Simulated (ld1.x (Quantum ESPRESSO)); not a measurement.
As: pseudopotential generation

Arsenic (As, Z = 33), core [Ar] 3d10, reference valence 4s2 4p3, valence charge 5. Level asked for: ultrasoft potential, LDA (PZ), scalar-relativistic, made with ld1.x (Quantum ESPRESSO) 7.5.

## The input
```
 &input
   title='As', zed=33., rel=1, dft='PZ', iswitch=3,
   config='[Ar] 3d10 4s2 4p3 4d-2',
   nld=3, rlderiv=1.90, eminld=-3.0, emaxld=5.0, deld=0.02
 /
 &inputp
   pseudotype=3, tm=.true., lloc=-1, rcloc=1.00,
   nlcc=.true., new_core_ps=.true.,
   which_augfun='PSQ', rmatch_augfun_nc=.true.,
   file_pseudopw='As.UPF', file_wfcaegen='ae.wfc', file_wfcncgen='nc.wfc', file_beta='beta', file_chi='chi', file_wfcusgen='us.wfc'
 /
5
4S  1  0   2.00   0.00  1.10  1.50  0.0
4S  1  0   0.00  -0.50  1.10  1.50  0.0
4P  2  1   3.00   0.00  1.30  1.75  0.0
4P  2  1   0.00   2.20  1.30  1.75  0.0
4D  3  2  -2.00   0.40  0.95  1.30  0.0
 &test
   configts(1)='4s2 4p3'
 /
```

Hardware: 1 CPU thread, shared host.

Run as:
```bash
ld1.x < As.in > As.out
```

## Output
```
     Program LD1 v.7.5

     !!!!!!!!!!!!!!!!!!! WARNING !!!!!!!!!!!!!!!!!!!!!!!
     Message from routine ld1_readin:
     US requires at least two energies per channel 4D
     !!!!!!!!!!!!!!!!!!!!!!!!!!!!!!!!!!!!!!!!!!!!!!!!!!!
     --------------------------- All-electron run ----------------------------

     As
     scalar relativistic calculation

     atomic number is 33.00
     dft =PZ   lsd =0 sic =0 latt =0  beta=0.20 tr2=1.0E-14
     Exchange-correlation= PZ
                           (   1   1   0   0   0   0   0)
     mesh =1209 r(mesh) =  99.83237 a.u. xmin = -7.00 dx = 0.01250
     1 Ry =  13.60569312 eV, c = 137.03599908

     n l     nl                  e(Ry)          e(Ha)          e(eV)
     1 0     1S 1( 2.00)      -859.8456      -429.9228    -11698.7957
     2 0     2S 1( 2.00)      -109.0973       -54.5486     -1484.3438
     2 1     2P 1( 6.00)       -95.7674       -47.8837     -1302.9813
     3 0     3S 1( 2.00)       -13.9278        -6.9639      -189.4976
     3 1     3P 1( 6.00)        -9.8057        -4.9028      -133.4130
     3 2     3D 1(10.00)        -3.0056        -1.5028       -40.8935
     4 0     4S 1( 2.00)        -1.0806        -0.5403       -14.7027
     4 1     4P 1( 3.00)        -0.3930        -0.1965        -5.3475

     final scf error:  7.8E-15 reached in  28 iterations

     Etot =   -4515.501452 Ry,   -2257.750726 Ha,  -61436.527055 eV

     Ekin =    4600.780690 Ry,    2300.390345 Ha,   62596.810194 eV
     Encl =  -10890.482353 Ry,   -5445.241176 Ha, -148172.560854 eV
     Eh   =    1935.205793 Ry,     967.602896 Ha,   26329.816144 eV
     Exc  =    -161.005582 Ry,     -80.502791 Ha,   -2190.592539 eV

     normalization and overlap integrals

     s(1S/1S) =  1.000000  <r> =   0.0456  <r2> =    0.0028  r(max) =   0.0299
     s(2S/2S) =  1.000000  <r> =   0.2031  <r2> =    0.0486  r(max) =   0.1701
     s(2P/2P) =  1.000000  <r> =   0.1774  <r2> =    0.0385  r(max) =   0.1358
     s(3S/3S) =  1.000000  <r> =   0.5995  <r2> =    0.4144  r(max) =   0.5239
     s(3P/3P) =  1.000000  <r> =   0.6180  <r2> =    0.4492  r(max) =   0.5239
     s(3D/3D) =  1.000000  <r> =   0.6789  <r2> =    0.5836  r(max) =   0.4740
     s(4S/4S) =  1.000000  <r> =   1.9315  <r2> =    4.3058  r(max) =   1.6136
     s(4P/4P) =  1.000000  <r> =   2.5451  <r2> =    7.6983  r(max) =   1.9709

     ------------------------ End of All-electron run ------------------------

     --------------------- Generating US pseudopotential ---------------------

      Generating local potential from pseudized AE potential:
      Matching radius rcloc =   1.0000

      Local pseudo, rcloc= 1.003 Estimated cut-off energy=    24.36 Ry

      Computing core charge for nlcc:

       r > 1.26 : true rho core
      Core charge pseudized with two Bessel functions
      Integrated core pseudo-charge :   9.92
      Wfc-us  4S rcutus= 1.497  Estimated cut-off energy=    19.29 Ry
      Wfc-us  4S rcutus= 1.497  Estimated cut-off energy=    20.05 Ry
      Wfc-us  4P rcutus= 1.739  Estimated cut-off energy=    24.19 Ry
      Wfc-us  4P rcutus= 1.739  Estimated cut-off energy=    29.09 Ry
      Wfc-us  4D rcutus= 1.289  Estimated cut-off energy=   129.29 Ry

     Q pseudized with Bessel functions
     Expected ecutrho=     470.7433 due to l1=  2   l2=  2

 %%%%%%%%%%%%%%%%%%%%%%%%%%%%%%%%%%%%%%%%%%%%%%%%%%%%%%%%%%%%%%%%%%%%%%%%%%%%%%
     Error in routine chargeps (1):
     negative rho
 %%%%%%%%%%%%%%%%%%%%%%%%%%%%%%%%%%%%%%%%%%%%%%%%%%%%%%%%%%%%%%%%%%%%%%%%%%%%%%

     stopping ...
```

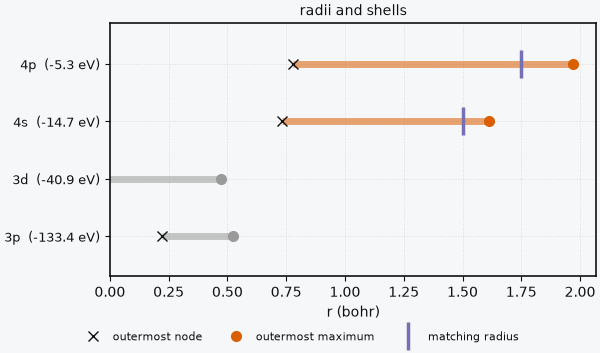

Outer shells of the all-electron reference atom: each bar runs from the outermost node (or the nucleus) to the outermost maximum of u(r); the tick is the radius chosen for the pseudo-wave. Shells without a tick have no pseudo-wave of their own. Levels, nodes and maxima are from ld1.x, scalar-relativistic.

- Radii against the shells: 4s: 1.50 bohr, between node and maximum; 4p: 1.75 bohr, between node and maximum.

## What the run reported

- outcome: ended with an error

## What went wrong

The generator stopped with the message “chargeps: negative rho”. In words: the spherical valence density built from the smooth waves and the augmentation charge turned negative at some radius.

Cost: the run behind this lasted 0.12 s of wall time on one thread (processor not recorded).
